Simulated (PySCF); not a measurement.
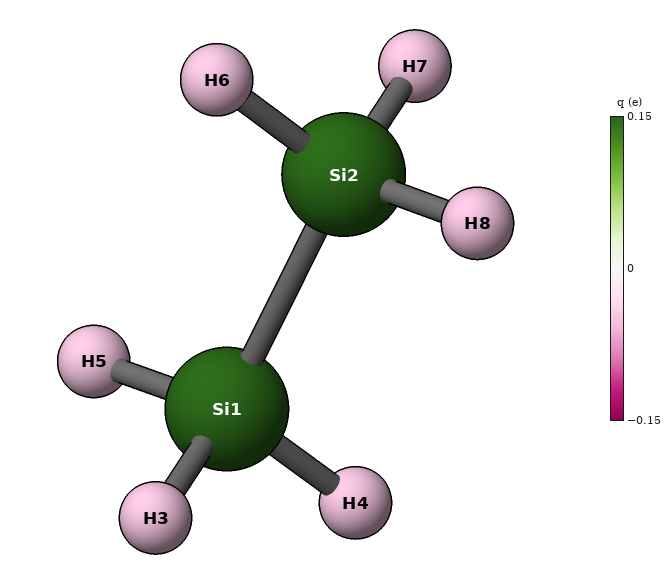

Atoms are coloured by their Mulliken charges. The computed structure is the end point of a PBE0-D3(BJ)/def2-SVP optimisation. No frequency run is at hand to confirm it as a minimum. Level of theory: PBE0/def2-SVP, gas phase (PySCF 2.14.0).

Give the Mulliken charges atom by atom.

```
atom  value (e)
 Si1       0.14
 Si2       0.14
  H3      −0.05
  H4      −0.05
  H5      −0.05
  H6      −0.05
  H7      −0.05
  H8      −0.05
```

Mulliken values depend strongly on the basis set and can even reverse the polarity of a bond.

Cost: the PBE0/def2-SVP NMR shielding run behind this (8 atoms in its input) took 4 s of wall time on one thread of Arm Neoverse N1, with a peak memory of 0.43 GiB. The host was shared, so the time is rough.
